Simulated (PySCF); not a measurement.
# C₅H₈B···H₂O···H₂O···H₂O (SMILES B1CC=[C]CC1.O.O.O) (doublet): what the fields show

The calculation's input:

```
{"job": {"kind": "inter", "xc": "PBE0", "basis": "def2-SVP", "disp": "d3bj", "pairs": true}, "charge": 0, "multiplicity": 2, "parts": [{"atoms": "0-13", "charge": 0, "multiplicity": 2}, {"atoms": "14-16", "charge": 0, "multiplicity": 1}, {"atoms": "17-19", "charge": 0, "multiplicity": 1}, {"atoms": "20-22", "charge": 0, "multiplicity": 1}]}
B      0.401001     0.915829    -0.886029
C      0.171582    -0.555971    -1.394975
C     -0.354004    -1.493526    -0.314346
C     -0.858260    -1.021306     0.789224
C     -0.997858     0.358547     1.264606
C      0.088156     1.252434     0.613559
H      0.865538     1.717178    -1.603655
H      1.094863    -0.980837    -1.801561
H     -0.535833    -0.567805    -2.231519
H     -0.302141    -2.551938    -0.528097
H     -0.902078     0.410334     2.351960
H     -1.993493     0.729215     0.999117
H      1.028656     1.074610     1.149292
H     -0.163127     2.296507     0.806716
O      0.965105    -2.570483     3.567345
H      1.522112    -2.575348     2.787258
H      0.069267    -2.834838     3.259526
O     -1.536431    -2.720950     2.599416
H     -1.316677    -2.050945     1.827085
H     -1.996608    -2.206999     3.267132
O     -0.100966    -0.155414     4.337187
H      0.353997    -0.989348     4.108170
H      0.146284     0.035249     5.242677
```

Run with:

```sh
OMP_NUM_THREADS=1 python cluster_run.py task.json out
```

Geometry: GFN2-xTB.

All numbers below come from PBE0-D3(BJ)/def2-SVP, SCF density, gas phase in PySCF 2.14.0.

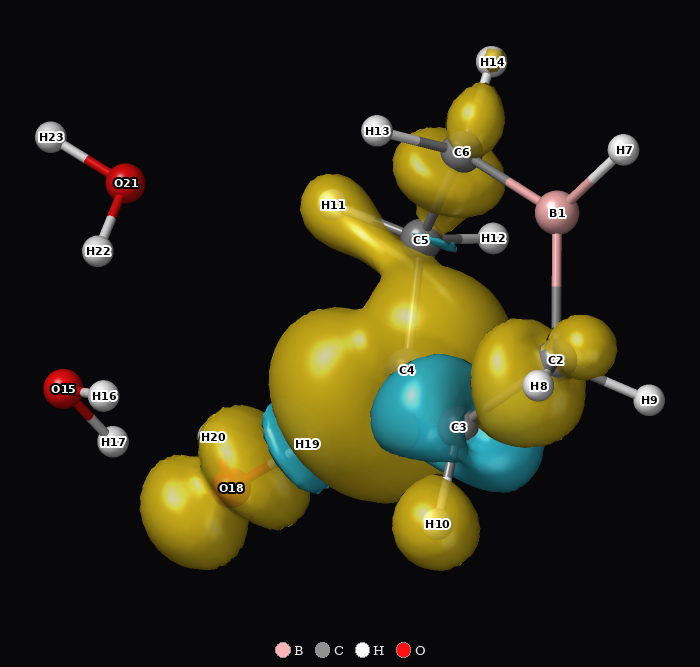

Figure 1. Isosurfaces of the spin density (α minus β) at +0.015 (yellow) and −0.015 e/Å³ (cyan), seen at a tilt.

**Describe the spin distribution.**

The unpaired spin (1 electron) lies mostly on C4 (about 0.6) and O18 (about 0.2), in electrons by Hirshfeld's partition.

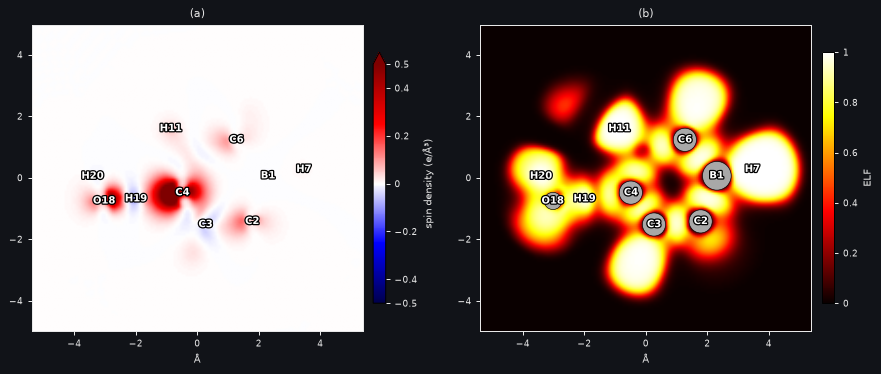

Figure 2. (a) spin density (α minus β); (b) electron localisation function on the plane of atoms C2, B1 and H7. Grey discs cover the atomic cores in the ELF map.

**What do the fields say about this system?**

Atoms in the plane: B, C, H and O. C4···H19 (1.53 Å): the ELF climbs to about 0.95 towards the hydrogen, whose own shell it is. C–C (1.30 Å): the ELF peaks at about 0.90 between the atoms; a multiple bond. C–B (1.57 Å): the ELF peaks at about 1 between the atoms: localised, covalent bonding. O–H (0.96 Å): the ELF climbs to about 1 towards the hydrogen; an ordinary covalent bond to hydrogen. B–H (1.17 Å): the ELF climbs to about 1 towards the hydrogen: an ordinary covalent bond to hydrogen. The ELF also peaks beside O18, away from the bonds: non-bonding electrons, paired or unpaired.

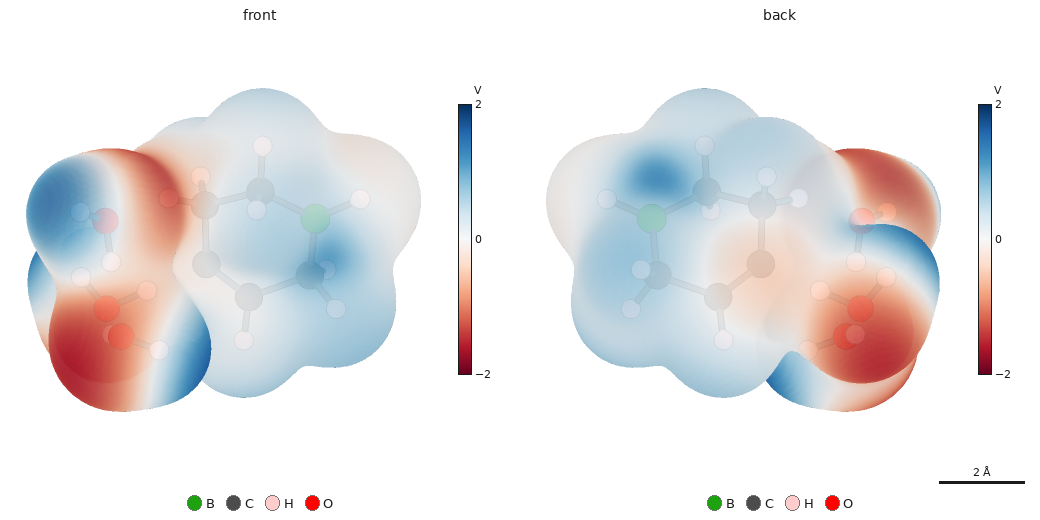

Figure 3. The electrostatic potential painted on the density surface at 0.001 e/bohr³, seen from the front and from behind; the colour scale runs from red (negative) to blue (positive).

**Where is the surface potential most negative and most positive?**

The most negative region (about −1.6 V) lies over O15, the most positive (about +1.5 V) over H16. O15 is a likely acceptor of a hydrogen bond.

**What dipole moment does the calculation give?**

Its dipole moment is 2.16 D.

Timing: the PySCF run behind this (23 atoms in its input) needed 4.6 min (wall time) on one thread of Intel Xeon Platinum 8488C, with a peak memory of 0.65 GiB. The host was shared with other jobs, which can slow a run.
